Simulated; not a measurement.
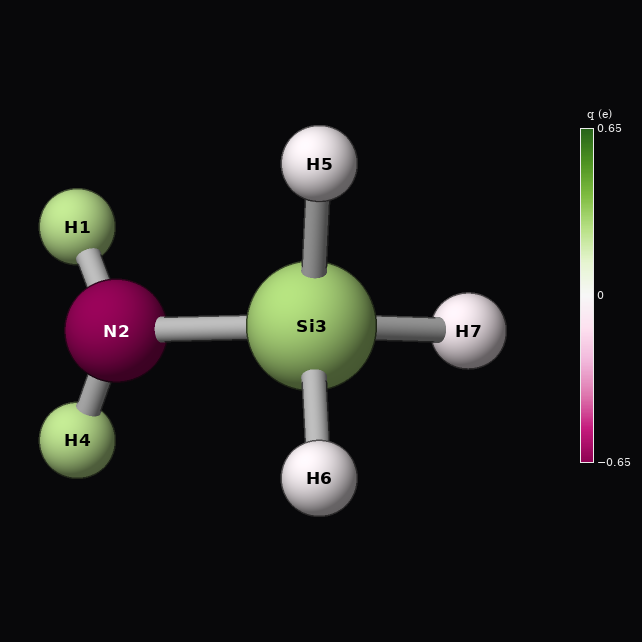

Atoms are coloured by their Mulliken charges. The computed structure is the end point of a PBE0-D4/def2-TZVP optimisation. Properties computed with RKS PBE0-D4/def2-TZVP.

List the Mulliken charges.

```
atom  value (e)
  H1       0.24
  N2      −0.63
 Si3       0.28
  H4       0.24
  H5      −0.03
  H6      −0.03
  H7      −0.05
```

Mulliken values depend strongly on the basis set and can even reverse the polarity of a bond.

Time and hardware: the PBE0-D4/def2-TZVP relaxation behind this (7 atoms in its input) took 1.1 s on 8 threads of AMD EPYC 9R45. The host was shared, so the time is rough. The program was a development build.
